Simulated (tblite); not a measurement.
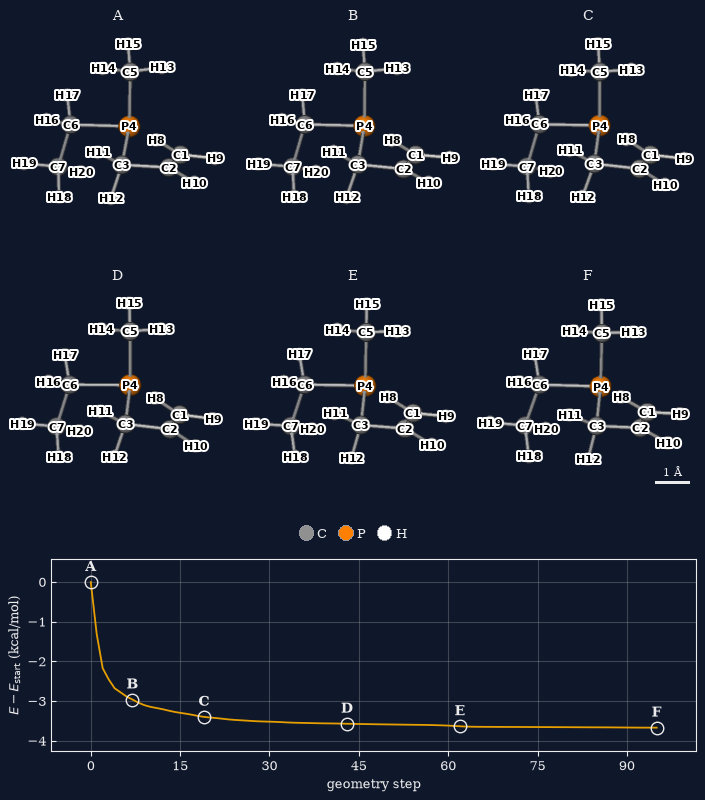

Frames of a relaxation of C$_{6}$H$_{13}$P, marked on the history of the run. Style: ball-and-stick. Shown from a free direction.

Theory: GFN2-xTB geometry optimisation, gas phase (tblite 0.8.0). 

Question: What happens along the run?

Answer: The atom that moves furthest after the best rigid fit is H12 (0.28 Å). By element the largest moves are H 0.28 Å, C 0.18 Å, P 0.14 Å. Some distances before and after: C1–C2 1.355 → 1.321 Å, C3–P4 1.847 → 1.877 Å, C6–H16 1.109 → 1.094 Å, C1–H8 1.089 → 1.078 Å. Bond angles that change, for instance: C2–C3–P4 101.4° → 110.0°, P4–C3–H12 110.9° → 106.7°, C3–P4–C5 100.4° → 97.5°. The energy falls by 3.67 kcal/mol in 95 geometry steps. The run took 0.64 s on 1 thread of Arm Neoverse V1, with other jobs on the host. From step 0 to 7: C2 moves most (0.08 Å), energy −2.96 kcal/mol. From step 7 to 19: H10 moves most (0.09 Å), energy −0.44 kcal/mol. From step 19 to 43: H12 moves most (0.08 Å), energy −0.17 kcal/mol. From step 43 to 62: H atoms move most (0.09 Å), energy −0.06 kcal/mol. From step 62 to 95: H9 moves most (0.08 Å), energy −0.04 kcal/mol.
